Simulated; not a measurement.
# Simulated STM of Co monolayer on Au(100), started antiferromagnetic, part 3 of 4

Aim: Tersoff-Hamann images and vacuum spectra of Co monolayer on Au(100), started antiferromagnetic.

Plane-wave DFT, PBE, built-in PAW (the session's first sound run).

So far, work function, upper face (eV): step 2 (relaxation) 4.30.

In doubt: warnings of the run leave room for a lower electronic state (steps 3, 5), so energies may not be the lowest and differences between runs may mislead.

## 3. Images and spectra (continued)

Level of this step: plane-wave DFT, PBE, built-in PAW; Tersoff-Hamann images.

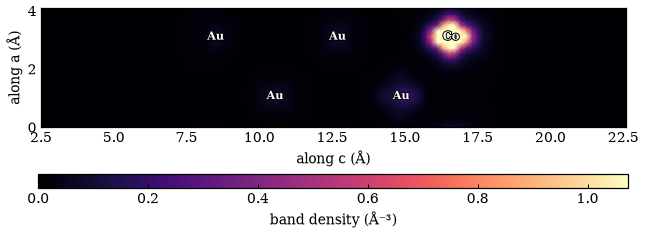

Band density in the ca plane at fractional y = 0.000, with atoms of Au and Co within 0.2 Å of it. The map starts off the cell's origin, so that atoms lie inside it. The far vacuum is left out of the map.

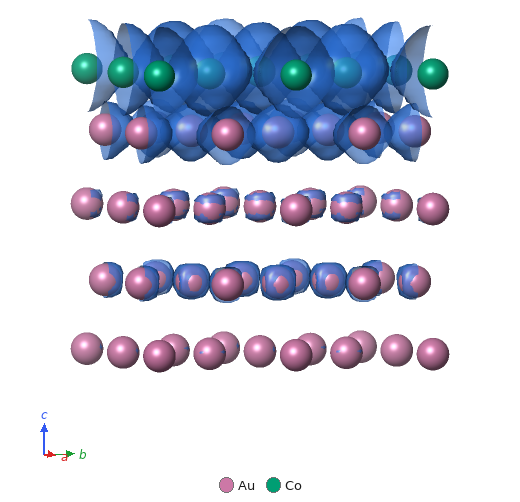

Surface of band density = 0.045 Å⁻³, which holds about 70 % of the integral of its size. 2×2×1 cells are drawn.

By hand: a state at energy E under a flat barrier decays with κ = 0.512 √(barrier in eV) Å⁻¹. For the window at +0.2 V the mean barrier is 4.58 − (+0.10) = 4.48 eV, so κ = 1.08 Å⁻¹ for states at the zone centre; the fit gives 1.11 Å⁻¹. It is larger, as for states with momentum along the surface, which decay faster.

Over the biases and setpoints the corrugation runs from 0.0067 to 0.090 Å.

## 4. Another functional: hamiltonian.xc = "r2scan"

This step: plane-wave DFT, r2SCAN, built-in PAW; Tersoff-Hamann images, but for the change named below.

The geometry is kept and the functional is r2SCAN; other changes against the main runs: but for the change named below files and cutoff 420 → 500.

Contents of input.yaml:

```yaml
crystal:
  lattice:
    - [4.08, 0.0, 0.0]
    - [0.0, 4.08, 0.0]
    - [0.0, 0.0, 25.07]
  atoms:
    - { symbol: Au, position: [0.0, 0.0, 0.3390506582] }
    - { symbol: Au, position: [0.5, 0.5, 0.3390506582] }
    - { symbol: Au, position: [0.0, 0.5, 0.4204228161] }
    - { symbol: Au, position: [0.5, 0.0, 0.4204228161] }
    - { symbol: Au, position: [0.0, 0.0, 0.5060235265] }
    - { symbol: Au, position: [0.5, 0.5, 0.5060235323] }
    - { symbol: Au, position: [0.0, 0.5, 0.5933004965] }
    - { symbol: Au, position: [0.5, 0.0, 0.5933004965] }
    - { symbol: Co, position: [0.0, 0.0, 0.6613039855], spin: 3.0 }
    - { symbol: Co, position: [0.5, 0.5, 0.6613039325], spin: -3.0 }
magnetization:
  spin_polarized: true
kpoints:
  mp_grid: { grid: [14, 14, 1] }
hamiltonian:
  xc: r2scan
scf:
  occupations: { method: fermi_dirac, width: 0.05 }
  convergence: { dr2_threshold: 1.0e-09 }
  n_extra_bands: 22
efield:
  axis: 3
  dipole_correction: true
  ramp_position: 0.97
  ramp_width: 0.06
output:
  band_densities: [{ e_range: [-0.7, 0] }, { e_range: [0, 0.7] }]
  write_potential: true
  write_density: true
  volumetric_format: npy
```

On the command line:

```bash
dft run input.yaml --threads 8 --pin off --max-ram 12288MiB --backend cpu --events-out ev --progress --plain --runs-dir out
```

Numbers of over 12 decimals in the logs are rounded to 6 here.

Output:

```text
[...]
Crystal: 10 atoms, lattice volume = 417.325 Å³
Basis set: ecut = 500 eV, 10707 PW (Γ), exchange–correlation on 120×120×768 points (64 copies of the dense FFT grid, shifted against one another)
Bands: 115, of which v1, the nominal top of the filled ones, is band 93 counted from 1 (92 counted from 0)
Symmetry: 8 space group operations
k-points: 36 of 196
[...]
Starting moments: Σ|m| = 6 μB on 2 of 10 sites
[...]
SCF iter   1: F=—  HF=-115564.582848 eV  |F-HF|=—  |Δ(HF+E_count)|=         —  Δρ=2.36e-2 (↑2.36e-2 ↓2.36e-2)  dr2=1.55e1  dr2_τ=7.50e-2  dr2_m=5.68e-1  M=0.000 μB ∫|m|=5.218 μB  β_m=0.30  ethr=3.10e-3  p=0.000 e·Å  D=2.66e-6 V/Å  ΔV_dip=-0.00 eV  dr2_dipole=2.13e0  V_vac-E_F(+/−)=4.79/4.79 eV  ⟨swp⟩=6.8  Hψ=33772  notcnv=0  defer=365
[...]
SCF iter  24: F=-115566.895913 eV  HF=-115566.895913 eV  |F-HF|=6.26e-10  |Δ(HF+E_count)|=  1.89e-10  Δρ=2.99e-8 (↑2.99e-8 ↓2.97e-8)  dr2=3.65e-10  dr2_τ=3.28e-13  dr2_m=2.72e-13  M=0.000 μB ∫|m|=4.399 μB  ethr=1.00e-12  p=0.072 e·Å  D=3.13e-2 V/Å  ΔV_dip=-0.78 eV  dr2_dipole=1.85e-10  V_vac-E_F(+/−)=4.28/5.07 eV  ⟨swp⟩=5.1  Hψ=21669  notcnv=0
SCF 1 converged in 24 iterations: F = -115566.895913 eV  dr2 = 3.65e-10
[...]
Symmetry: 4 space group operations
k-points: 51 of 196
[...]
SCF iter  10: F=-115566.895913 eV  HF=-115566.895913 eV  |F-HF|=3.06e-10  |Δ(HF+E_count)|=  2.62e-10  Δρ=1.64e-7 (↑1.64e-7 ↓1.61e-7)  dr2=5.16e-10  dr2_τ=2.29e-12  dr2_m=9.37e-12  M=0.000 μB ∫|m|=4.399 μB  ethr=1.00e-12  p=0.072 e·Å  D=3.13e-2 V/Å  ΔV_dip=-0.78 eV  dr2_dipole=1.57e-11  V_vac-E_F(+/−)=4.28/5.07 eV  ⟨swp⟩=1.5  Hψ=25764  notcnv=0
SCF 2 converged in 10 iterations: F = -115566.895913 eV  dr2 = 5.16e-10
[...]
this state was not tested for a lower state beside it, because the mixer in use, unlike msr1, does not test its closes by its own steps (another_mixer; see scf.mixing.algorithm and scf.lower_state_search)
SCF converged after 24 iterations
an eigenvalue changed by more than its tolerance at an iteration that met the thresholds in force, so the SCF went on 2 times, its first undamped step at iteration 22: the last check found none over its tolerance
Magnetization: 0.0000 μB (93.0000 up, 93.0000 down)
Absolute magnetization: 4.4034 μB (∫|ρ↑−ρ↓|, with the PAW one-centre terms)
[...]
Per-site moments (μB) at R_I (Å): [(0.00234841, 1.190061), (-0.0023484, 1.190061), (4.66464731494924e-9, 1.190061), (4.664647449963785e-9, 1.190061), (-0.00261865, 1.190061), (0.00261867, 1.190061), (-1.3011704045907375e-9, 1.096668), (-1.3011702544806042e-9, 1.096668), (2.032776, 1.096669), (-2.032776, 1.096668)]
Free energy (F): -115566.895913 eV
[...]
Internal energy: -115566.864507 eV  (E = F + TS)
E sigma→0 (E₀):  -115566.880210 eV
Entropy (-TS):   -0.031406 eV (-3.141 meV/atom)
Fermi energy:    4.791323 eV
Dipole field:    D = 0.031254 V/Å  (p = 0.072080 e·Å, saw-weighted, corrected)
Work function:   Φ+ = 4.2829 eV   Φ− = 5.0664 eV
[...]
--- Band table (eV; the first three rows and the last of 72) ---
  k-point 0 ↑: bands = [... 89 lower, 4.2520, 4.2520, 4.6044, 4.9386, 6.0729, 6.1908, 6.8323, 6.8865, ... 18 higher]
  k-point 1 ↑: bands = [... 89 lower, 4.1841, 4.2672, 4.5675, 5.0633, 5.9541, 6.2941, 6.5267, 6.8754, ... 18 higher]
  k-point 2 ↑: bands = [... 89 lower, 4.0212, 4.2956, 4.4795, 5.2790, 5.4383, 6.0403, 6.4772, 7.0462, ... 18 higher]
  k-point 35 ↓: bands = [... 89 lower, 4.4619, 4.4619, 4.7448, 4.7554, 4.7735, 4.7735, 4.9266, 5.0804, ... 18 higher]
--- Band densities, each state counted as filled ---
  window                                       electrons  max residual (eV)  cut levels
  e_range: [-0.7, 0]                 2.790816 + 2.790816             2.4e-6           0
  e_range: [0, 0.7]                  1.142857 + 1.142857             4.1e-4           0
```

Run time: 7.3 min. Hardware: 8 threads of Arm Neoverse V2, shared host; peak memory 6.1 GiB.

This step gave:

| Quantity | Value |
| --- | --- |
| energy at zero smearing | -115566.8802 eV |
| work function, upper face | 4.283 eV |
| work function, lower face | 5.066 eV |
| dipole along the normal | 0.07208 e·Å |
| decay constant at -0.7 V | 1.244 Å⁻¹ |
| decay constant at +0.7 V | 1.031 Å⁻¹ |
| step between the vacuum levels | -0.7835 eV |

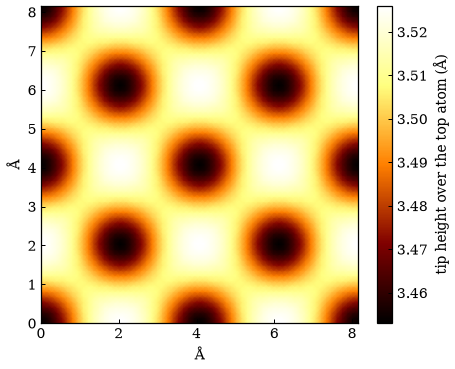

Tip height over the top atom over a1 and a2. Constant current at the density 3.764e-05 e/Å^3, sample bias -0.7 V. The cell is repeated, with its origin at the lower left corner.

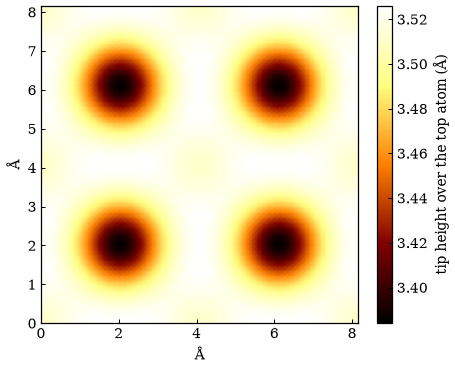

Tip height over the top atom over a1 and a2. Constant current at the density 3.764e-05 e/Å^3, sample bias -0.7 V, tip polarisation 0.4 along the up spin. The cell is repeated, with its origin at the lower left corner.

The tip height over the top atom is 3.50 Å all over the map of a1 and a2.

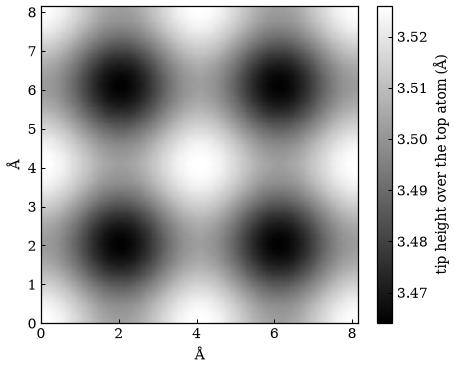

Tip height over the top atom over a1 and a2. Constant current at the density 1.003e-04 e/Å^3, sample bias +0.7 V, tip polarisation 0.4 along the up spin. The cell is repeated, with its origin at the lower left corner.

Site moment by atom:

```csv
atom,site moment (μB)
Au1,0.00
Au2,0.00
Au3,0.00
Au4,0.00
Au5,0.00
Au6,0.00
Au7,0.00
Au8,0.00
Co9,2.03
Co10,-2.03
```

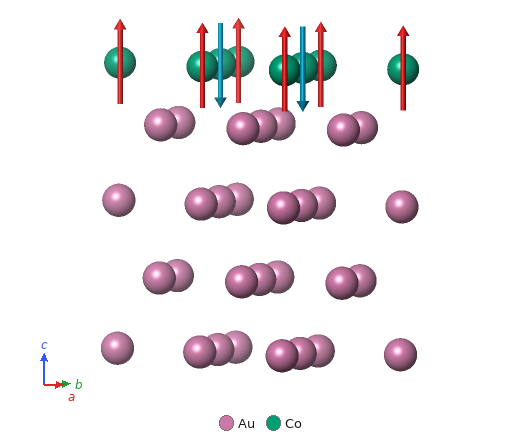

Site moment as arrows, the longest 2.03 μB. Up and down stand for the sign. Arrows give size and sign along the axis of quantisation, drawn up and down the page. The two directions have two colours. 2×1×1 cells are drawn. Some periodic images of atoms are drawn too.

The work function comes to 4.28 eV, -0.30 eV from the first level.

## 5. Another functional: hamiltonian.xc = "rpbe"

This step: plane-wave DFT, RPBE, built-in PAW; Tersoff-Hamann images, but for the change named below.

The geometry is kept and the functional is RPBE; other changes against the main runs: but for the change named below files.

input.yaml, as its differences from that of step 4:

```diff
@@ -21,3 +21,3 @@
 hamiltonian:
-  xc: r2scan
+  xc: rpbe
 scf:
```

Output:

```text
[...]
Crystal: 10 atoms, lattice volume = 417.325 Å³
Basis set: ecut = 420 eV, 8155 PW (Γ)
Bands: 115, of which v1, the nominal top of the filled ones, is band 93 counted from 1 (92 counted from 0)
Symmetry: 8 space group operations
k-points: 36 of 196
[...]
Starting moments: Σ|m| = 6 μB on 2 of 10 sites
[...]
SCF iter   1: F=—  HF=-115565.779775 eV  |F-HF|=—  |Δ(HF+E_count)|=         —  Δρ=4.40e-2 (↑4.40e-2 ↓4.40e-2)  dr2=3.88e1  dr2_m=4.16e0  M=-0.000 μB ∫|m|=3.974 μB  β_m=0.30  ethr=3.10e-3  p=-0.000 e·Å  D=-7.86e-7 V/Å  ΔV_dip=0.00 eV  dr2_dipole=7.90e0  V_vac-E_F(+/−)=4.60/4.60 eV  ⟨swp⟩=6.6  Hψ=33167  notcnv=0  defer=376
[...]
SCF iter  18: F=-115565.586994 eV  HF=-115565.586994 eV  |F-HF|=1.15e-9  |Δ(HF+E_count)|=  5.82e-11  Δρ=3.08e-7 (↑1.14e-7 ↓3.08e-7)  dr2=5.59e-10  dr2_m=7.62e-11  M=-0.000 μB ∫|m|=4.495 μB  ethr=1.00e-12  p=0.044 e·Å  D=1.90e-2 V/Å  ΔV_dip=-0.48 eV  dr2_dipole=4.52e-11  V_vac-E_F(+/−)=4.41/4.89 eV  ⟨swp⟩=13.8  Hψ=38300  notcnv=0
SCF 1 converged in 18 iterations: F = -115565.586994 eV  dr2 = 5.59e-10
[...]
Symmetry: 2 space group operations
k-points: 64 of 196 (time reversal used)
[...]
SCF iter  11: F=-115565.586994 eV  HF=-115565.586994 eV  |F-HF|=4.51e-10  |Δ(HF+E_count)|=   1.31e-9  Δρ=1.17e-7 (↑5.76e-8 ↓1.17e-7)  dr2=6.79e-11  dr2_m=1.46e-11  M=-0.000 μB ∫|m|=4.495 μB  ethr=1.00e-12  p=0.044 e·Å  D=1.90e-2 V/Å  ΔV_dip=-0.48 eV  dr2_dipole=3.94e-12  V_vac-E_F(+/−)=4.41/4.89 eV  ⟨swp⟩=1.2  Hψ=35215  notcnv=0
SCF 2 converged in 11 iterations: F = -115565.586994 eV  dr2 = 6.79e-11
[...]
k-points: 57 of 196 (time reversal used)
[...]
SCF iter   4: F=—  HF=-115565.586994 eV  |F-HF|=—  |Δ(HF+E_count)|=   1.49e-7  Δρ=3.19e-6 (↑3.19e-6 ↓2.40e-6)  dr2=1.16e-7  dr2_m=5.06e-9  M=-0.000 μB ∫|m|=4.495 μB  β_m=0.81  ethr=1.00e-12  p=0.044 e·Å  D=1.90e-2 V/Å  ΔV_dip=-0.48 eV  dr2_dipole=2.90e-9  V_vac-E_F(+/−)=4.41/4.89 eV  ⟨swp⟩=1.0  Hψ=36179  notcnv=0
[...]
SCF converged after 18 iterations
Magnetization: -0.0000 μB (93.0000 up, 93.0000 down)
Absolute magnetization: 4.4993 μB (∫|ρ↑−ρ↓|, with the PAW one-centre terms)
[...]
Per-site moments (μB) at R_I (Å): [(0.00384629, 1.190061), (-0.00384623, 1.190061), (1.5869792128140583e-7, 1.190061), (1.5869792135791114e-7, 1.190061), (0.00238162, 1.190061), (-0.00238191, 1.190061), (-2.1352805415865818e-7, 1.096668), (-2.1352805401263002e-7, 1.096668), (2.011333, 1.096669), (-2.011338, 1.096668)]
Free energy (F): -115565.586994 eV
[...]
Internal energy: -115565.516473 eV  (E = F + TS)
E sigma→0 (E₀):  -115565.551733 eV
Entropy (-TS):   -0.070522 eV (-7.052 meV/atom)
Fermi energy:    4.909200 eV
Dipole field:    D = 0.019034 V/Å  (p = 0.043898 e·Å, saw-weighted, corrected)
Work function:   Φ+ = 4.4116 eV   Φ− = 4.8888 eV
[...]
--- Band table (eV; the first three rows and the last of 72) ---
  k-point 0 ↑: bands = [... 89 lower, 4.5420, 4.9161, 4.9458, 5.0731, 5.1237, 5.1237, 6.4174, 6.9525, ... 18 higher]
  k-point 1 ↑: bands = [... 89 lower, 4.5382, 4.8795, 4.8977, 5.0084, 5.1532, 5.2514, 6.5025, 6.5997, ... 18 higher]
  k-point 2 ↑: bands = [... 89 lower, 4.5237, 4.6699, 4.7940, 4.9410, 5.2057, 5.4694, 5.8167, 6.9068, ... 18 higher]
  k-point 35 ↓: bands = [... 89 lower, 4.6845, 4.6845, 4.8636, 4.8686, 5.0613, 5.1606, 5.1606, 5.2375, ... 18 higher]
--- Band densities, each state counted as filled ---
  window                                       electrons  max residual (eV)  cut levels
  e_range: [-0.7, 0]                 3.750000 + 3.750000             2.0e-6           0
  e_range: [0, 0.7]                  2.551020 + 2.551020             2.3e-4           0
```

Wall time 6.1 min (8 threads); peak memory 4.4 GiB.

Numbers from this step:

| Item | Value |
| --- | --- |
| energy at zero smearing | -115565.5517 eV |
| work function, upper face | 4.412 eV |
| work function, lower face | 4.889 eV |
| dipole along the normal | 0.04390 e·Å |
| decay constant at -0.7 V | 1.150 Å⁻¹ |
| decay constant at +0.7 V | 1.012 Å⁻¹ |
| step between the vacuum levels | -0.4772 eV |

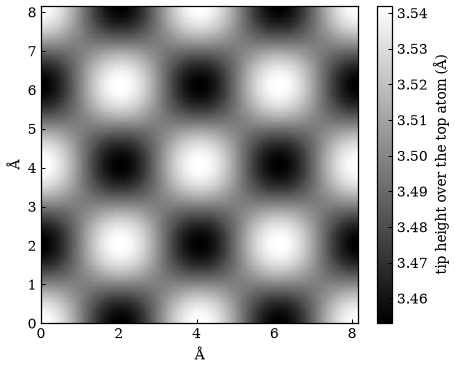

Tip height over the top atom over a1 and a2. Constant current at the density 1.865e-04 e/Å^3, sample bias -0.7 V. The cell is repeated, with its origin at the lower left corner.

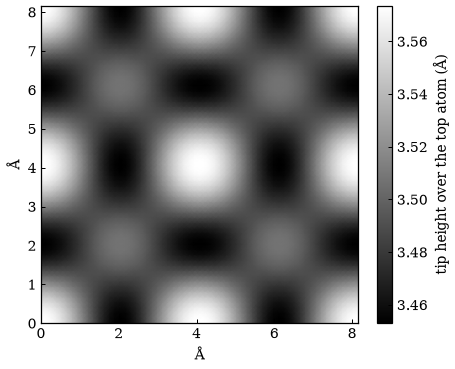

Tip height over the top atom over a1 and a2. Constant current at the density 1.865e-04 e/Å^3, sample bias -0.7 V, tip polarisation 0.4 along the up spin. The cell is repeated, with its origin at the lower left corner.

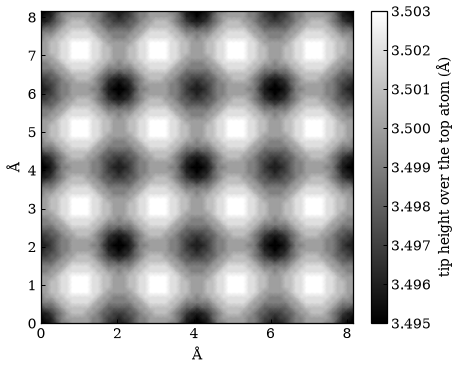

Tip height over the top atom over a1 and a2. Constant current at the density 1.378e-04 e/Å^3, sample bias +0.7 V. The cell is repeated, with its origin at the lower left corner.

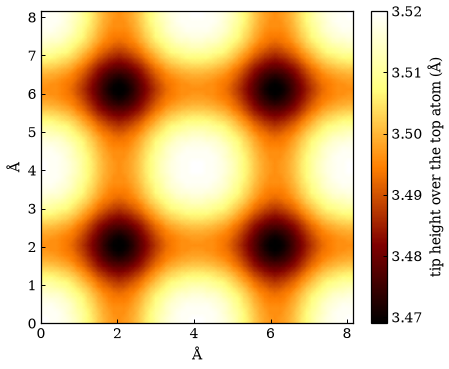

Tip height over the top atom over a1 and a2. Constant current at the density 1.378e-04 e/Å^3, sample bias +0.7 V, tip polarisation 0.4 along the up spin. The cell is repeated, with its origin at the lower left corner.

Site moment by atom:

```csv
atom,site moment (μB)
Au1,0.00
Au2,0.00
Au3,0.00
Au4,0.00
Au5,0.00
Au6,0.00
Au7,0.00
Au8,0.00
Co9,2.01
Co10,-2.01
```

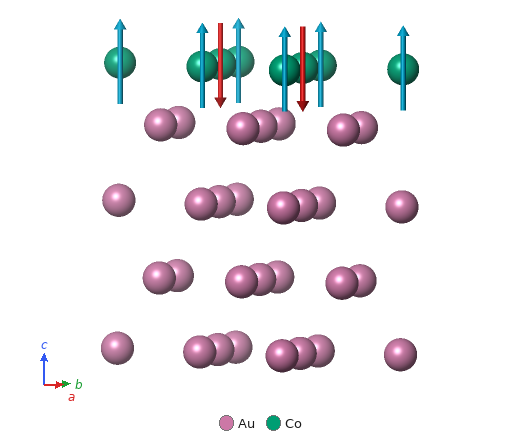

Site moment as arrows, the longest 2.01 μB. Up and down stand for the sign. Arrows give size and sign along the axis of quantisation, drawn up and down the page. The two directions have two colours. 2×1×1 cells are drawn. Some periodic images of atoms are drawn too.

The work function comes to 4.41 eV, -0.17 eV from the first level.

(Part 3 of 4 ends here.)

[Logs are printed without paths, hosts, clocks, repeated set-up lines and the standing remarks that a program may print on its own settings, such as how far it seeks lower states.]

[Hosts, paths, dates, database ids (printed as entryN), source tags and the programs' standing remarks are cut or masked in the printed files.]
